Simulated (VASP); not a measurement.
## Single-point calculation, with input and output: CaO

- system: CaO (Fm-3m, 2 atoms in the cell)
- method: DFT, plane waves, PAW, settings varied from a r2SCAN run (VASP 6.6.1)

The structure was built on a prototype by a generator. The geometry comes from this level: r2SCAN (a point of a series of strains).

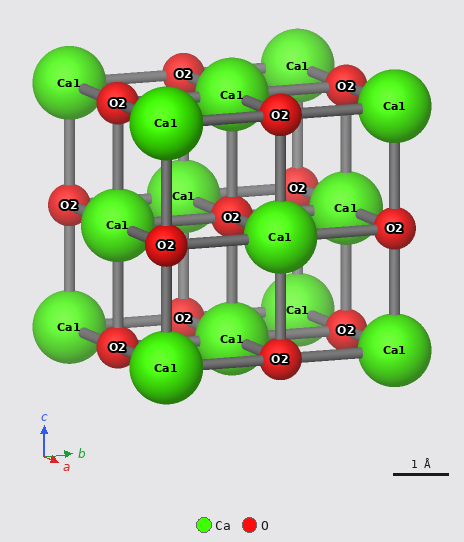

The input geometry (ball-and-stick view of the cell 4 times as large as that of the calculation, set on its symmetry axes, seen slightly off an axis; atoms are numbered from 1 in the order of the input).

## Summary

- outcome: converged
- space group (tolerance 0.01 Å): Fm-3m (225)
- electrons treated: 16
- free energy: −20.1851 eV
- Fermi energy: 3.226 eV
- band gap: 3.93 eV
- pressure: 28.00 GPa
- largest force (length of the vector): under 0.001 eV/Å
- hardware: 1 CPU thread, shared host
- wall time: 43 s
- peak memory: 0.15 GiB

Settings chosen away from the usual ones: METAGGA = MS2; GGA = null; ISMEAR = -5; SIGMA = 0.5. The cell is under a pressure of 28 GPa at this level, so it is not at its equilibrium volume.

## INCAR
```
ENCUT = 520.000000
EDIFF = 1.00e-07
ALGO = Normal
PREC = Accurate
IBRION = -1
ISIF = 2
NBANDS = 15
NELM = 120
NSW = 0
LASPH = .TRUE.
LCHARG = .FALSE.
LWAVE = .FALSE.
LREAL = .FALSE.
METAGGA = MS2
ISMEAR = -5
SIGMA = 0.5
```

## KPOINTS
```
KPOINTS created by Atomic Simulation Environment
0
Gamma
10 10 10
0 0 0
```

## POSCAR
```
Ca O
 1.0000000000000000
     0.0000000000000000    2.2776726047000002    2.2776726047000002
     2.2776726047000002    0.0000000000000000    2.2776726047000002
     2.2776726047000002    2.2776726047000002    0.0000000000000000
 Ca  O
   1   1
Cartesian
  0.0000000000000000  0.0000000000000000  0.0000000000000000
  2.2776726047000002  2.2776726047000002  2.2776726047000002
```

Command:
```bash
mpirun -np 1 vasp_std
```

## OSZICAR
```
N       E                     dE             d eps       ncg     rms          rms(c)
DAV:   1     0.105679495947E+03    0.10568E+03   -0.81474E+03  1410   0.106E+03
DAV:   2    -0.276156087697E+02   -0.13330E+03   -0.12434E+03  1810   0.294E+02
DAV:   3    -0.323907935855E+02   -0.47752E+01   -0.47182E+01  1768   0.582E+01
DAV:   4    -0.324831536508E+02   -0.92360E-01   -0.92310E-01  1545   0.765E+00
DAV:   5    -0.324848218612E+02   -0.16682E-02   -0.16682E-02  1729   0.819E-01    0.621E+00
DAV:   6    -0.200574847996E+02    0.12427E+02   -0.10498E+01  1788   0.341E+01    0.302E+00
DAV:   7    -0.201470621077E+02   -0.89577E-01   -0.17110E+00  1578   0.129E+01    0.252E+00
DAV:   8    -0.201965907978E+02   -0.49529E-01   -0.17748E-01  1670   0.457E+00    0.156E+00
DAV:   9    -0.201921774907E+02    0.44133E-02   -0.13620E-01  1809   0.419E+00    0.674E-01
DAV:  10    -0.201833240804E+02    0.88534E-02   -0.21547E-02  1634   0.151E+00    0.976E-02
DAV:  11    -0.201843748054E+02   -0.10507E-02   -0.14202E-03  1928   0.381E-01    0.333E-02
DAV:  12    -0.201850066680E+02   -0.63186E-03   -0.41557E-04  2268   0.163E-01    0.292E-02
DAV:  13    -0.201850087692E+02   -0.21013E-05   -0.29452E-05  2157   0.618E-02    0.118E-02
DAV:  14    -0.201850129214E+02   -0.41521E-05   -0.99408E-06  1866   0.338E-02    0.564E-03
DAV:  15    -0.201850369419E+02   -0.24021E-04   -0.20238E-06  2098   0.110E-02    0.345E-03
DAV:  16    -0.201850461338E+02   -0.91919E-05   -0.12459E-07  1609   0.448E-03    0.148E-03
DAV:  17    -0.201850527178E+02   -0.65840E-05   -0.19436E-07  1965   0.332E-03    0.417E-04
DAV:  18    -0.201850537323E+02   -0.10145E-05   -0.11753E-08   852   0.104E-03    0.127E-04
DAV:  19    -0.201850537497E+02   -0.17418E-07   -0.18475E-09   775   0.446E-04
   1 F= -.20185054E+02 E0= -.20185054E+02  d E =0.000000E+00
```

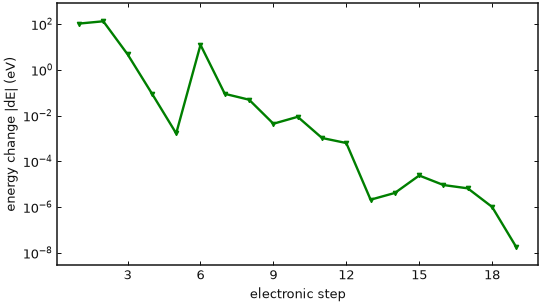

Convergence of the self-consistent field: energy change |dE| against the electronic step. It takes 19 electronic steps. The density is held fixed in the first few steps, and dE rises again when its update begins.

## Parts of OUTCAR
```
k-points           NKPTS =     47   k-points in BZ     NKDIM =     47   number of bands    NBANDS=     15

   NELECT =      16.0000    total number of electrons

   dimension x,y,z NGX =    24 NGY =   24 NGZ =   24
   dimension x,y,z NGXF=    48 NGYF=   48 NGZF=   48

  energy-cutoff  :      520.00
  volume of cell :       23.63
      direct lattice vectors                 reciprocal lattice vectors
     0.000000000  2.277672605  2.277672605    -0.219522331  0.219522331  0.219522331
     2.277672605  0.000000000  2.277672605     0.219522331 -0.219522331  0.219522331
     2.277672605  2.277672605  0.000000000     0.219522331  0.219522331 -0.219522331

 k-points in reciprocal lattice and weights: KPOINTS created by Atomic Simulation Env
   0.00000000  0.00000000  0.00000000       0.001
   0.10000000  0.00000000  0.00000000       0.008
   0.20000000  0.00000000  0.00000000       0.008
   0.30000000  0.00000000  0.00000000       0.008
   0.40000000  0.00000000  0.00000000       0.008
   0.50000000  0.00000000  0.00000000       0.004
   0.10000000  0.10000000  0.00000000       0.006
   0.20000000  0.10000000  0.00000000       0.024
   0.30000000  0.10000000  0.00000000       0.024
   0.40000000  0.10000000  0.00000000       0.024
   0.50000000  0.10000000  0.00000000       0.024
  -0.40000000  0.10000000  0.00000000       0.024
  -0.30000000  0.10000000  0.00000000       0.024
  -0.20000000  0.10000000  0.00000000       0.024
  -0.10000000  0.10000000  0.00000000       0.012
   0.20000000  0.20000000  0.00000000       0.006
   0.30000000  0.20000000  0.00000000       0.024
   0.40000000  0.20000000  0.00000000       0.024
   0.50000000  0.20000000  0.00000000       0.024
  -0.40000000  0.20000000  0.00000000       0.024
  -0.30000000  0.20000000  0.00000000       0.024
  -0.20000000  0.20000000  0.00000000       0.012
   0.30000000  0.30000000  0.00000000       0.006
   0.40000000  0.30000000  0.00000000       0.024
   0.50000000  0.30000000  0.00000000       0.024
  -0.40000000  0.30000000  0.00000000       0.024
  -0.30000000  0.30000000  0.00000000       0.012
   0.40000000  0.40000000  0.00000000       0.006
   0.50000000  0.40000000  0.00000000       0.024
  -0.40000000  0.40000000  0.00000000       0.012
   0.50000000  0.50000000  0.00000000       0.003
   0.30000000  0.20000000  0.10000000       0.024
   0.40000000  0.20000000  0.10000000       0.048
   0.50000000  0.20000000  0.10000000       0.048
  -0.40000000  0.20000000  0.10000000       0.024
   0.40000000  0.30000000  0.10000000       0.024
   0.50000000  0.30000000  0.10000000       0.048
  -0.40000000  0.30000000  0.10000000       0.048
  -0.30000000  0.30000000  0.10000000       0.048
  -0.20000000  0.30000000  0.10000000       0.024
   0.50000000  0.40000000  0.10000000       0.024
  -0.40000000  0.40000000  0.10000000       0.048
  -0.30000000  0.40000000  0.10000000       0.024
  -0.40000000  0.50000000  0.10000000       0.012
  -0.40000000  0.40000000  0.20000000       0.024
  -0.30000000  0.40000000  0.20000000       0.024
  -0.30000000  0.50000000  0.20000000       0.012

 E-fermi :   3.2257

 k-point     1 :       0.0000    0.0000    0.0000
  band No.  band energies     occupation
      1     -35.5968      2.00000
      2     -14.9943      2.00000
      3     -14.9942      2.00000
      4     -14.9942      2.00000
      5     -13.9102      2.00000
      6       3.1655      2.00000
      7       3.1655      2.00000
      8       3.1655      2.00000
      9       9.6907      0.00000
     10      10.3712      0.00000
     11      10.3712      0.00000
     12      10.3712      0.00000
     13      12.3247      0.00000
     14      12.3247      0.00000
     15      19.1657      0.00000

 k-point     2 :       0.1000    0.0000    0.0000
  band No.  band energies     occupation
      1     -35.5786      2.00000
      2     -15.4361      2.00000
      3     -15.0016      2.00000
      4     -15.0015      2.00000
      5     -13.4727      2.00000
      6       2.7762      2.00000
      7       2.9870      2.00000
      8       2.9870      2.00000
      9      10.1625      0.00000
     10      10.3262      0.00000
     11      10.5866      0.00000
     12      10.5867      0.00000
     13      12.6410      0.00000
     14      12.6410      0.00000
     15      19.7631      0.00000

 k-point     3 :       0.2000    0.0000    0.0000
  band No.  band energies     occupation
      1     -35.5305      2.00000
      2     -16.1121      2.00000
      3     -15.0203      2.00000
      4     -15.0202      2.00000
      5     -12.8067      2.00000
      6       1.9104      2.00000
      7       2.5621      2.00000
      8       2.5621      2.00000
      9      10.2881      0.00000
     10      11.1867      0.00000
     11      11.1867      0.00000
     12      11.3403      0.00000
     13      13.4581      0.00000
     14      13.4581      0.00000
     15      20.9413      0.00000

 k-point     4 :       0.3000    0.0000    0.0000
  band No.  band energies     occupation
      1     -35.4702      2.00000
      2     -16.6882      2.00000
      3     -15.0429      2.00000
      4     -15.0428      2.00000
      5     -12.2405      2.00000
      6       1.0179      2.00000
      7       2.1010      2.00000
      8       2.1010      2.00000
      9      10.5889      0.00000
     10      12.0276      0.00000
     11      12.0277      0.00000
     12      12.5321      0.00000
     13      14.4912      0.00000
     14      14.4912      0.00000
     15      21.2365      0.00000

 k-point     5 :       0.4000    0.0000    0.0000
  band No.  band energies     occupation
      1     -35.4208      2.00000
      2     -17.0684      2.00000
      3     -15.0611      2.00000
      4     -15.0610      2.00000
      5     -11.8663      2.00000
      6       0.3805      2.00000
      7       1.7664      2.00000
      8       1.7664      2.00000
      9      11.1597      0.00000
     10      12.8242      0.00000
     11      12.8242      0.00000
     12      13.1827      0.00000
     13      15.4301      0.00000
     14      15.4301      0.00000
     15      20.8266      0.00000

 [... the levels of 41 k-points are left out ...]

 k-point    47 :      -0.3000    0.5000    0.2000
  band No.  band energies     occupation
      1     -35.3444      2.00000
      2     -15.9886      2.00000
      3     -15.7815      2.00000
      4     -15.5898      2.00000
      5     -12.8298      2.00000
      6       1.7387      2.00000
      7       2.0707      2.00000
      8       2.2784      2.00000
      9       9.4487      0.00000
     10      11.4946      0.00000
     11      13.4976      0.00000
     12      14.6846      0.00000
     13      15.1431      0.00000
     14      19.0663      0.00000
     15      20.2449      0.00000

  Total        4.1299174      4.1299174      4.1299174      0.0000000     -0.0000000      0.0000000
  in kB      279.9935692    279.9935692    279.9935692      0.0000000     -0.0000000      0.0000000
  external PRESSURE =     279.9935692 kB  Pullay stress =       0.0000000 kB

 POSITION                                       TOTAL-FORCE (eV/Angst)
 -----------------------------------------------------------------------------------
      0.00000      0.00000      0.00000        -0.000000     -0.000000     -0.000000
      2.27767      2.27767      2.27767         0.000000      0.000000      0.000000
 -----------------------------------------------------------------------------------
    total drift:                                0.000000     -0.000000     -0.000000

  FREE ENERGIE OF THE ION-ELECTRON SYSTEM (eV)
  ---------------------------------------------------
  free  energy   TOTEN  =       -20.1850537497 eV

  energy  without entropy=      -20.1850537497  energy(sigma->0) =      -20.18505375
```

Hardware: one MPI rank of Intel Xeon Platinum 8488C. The machine was shared with other jobs.
